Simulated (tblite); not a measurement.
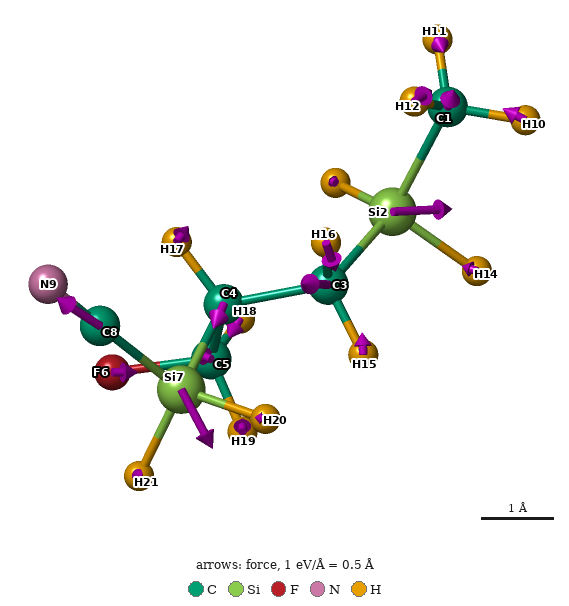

Starting geometry of C$_{5}$H$_{12}$FNSi$_{2}$ with the computed forces as purple arrows. The picture is a ball-and-stick view, seen from a free direction.

Theory: tblite, GFN2-xTB geometry optimisation, gas phase. 

What follows when this structure is relaxed?

Answer. It isn't relaxed: the largest force vector, on a Si atom, is 2.04 eV/Å. The final displacements have little in common with the starting forces (cosine between the two patterns 0.08). Over 148 geometry steps the energy falls by 17.2 kcal/mol. The atom that moves furthest after the best rigid fit is the F atom (1.25 Å). Largest moves by element: F 1.25 Å, H 1.23 Å, N 1.15 Å, C 0.60 Å, Si 0.53 Å. Among the contacts that change: C–Si 1.796 → 1.870 Å, C–Si 1.837 → 1.910 Å, C–H 1.135 → 1.093 Å, C–H 1.117 → 1.086 Å. Bond angles that change, for instance: C–C–H 115.5° → 108.5°, C–C–Si 105.0° → 111.9°, C–Si–H 115.0° → 108.9°. Among other motions, groups turn about C–Si by about 55°, C–Si by about 50°, C–Si by about 45°. Cost: 2.5 s on 1 thread of Arm Neoverse N1, on a shared host.
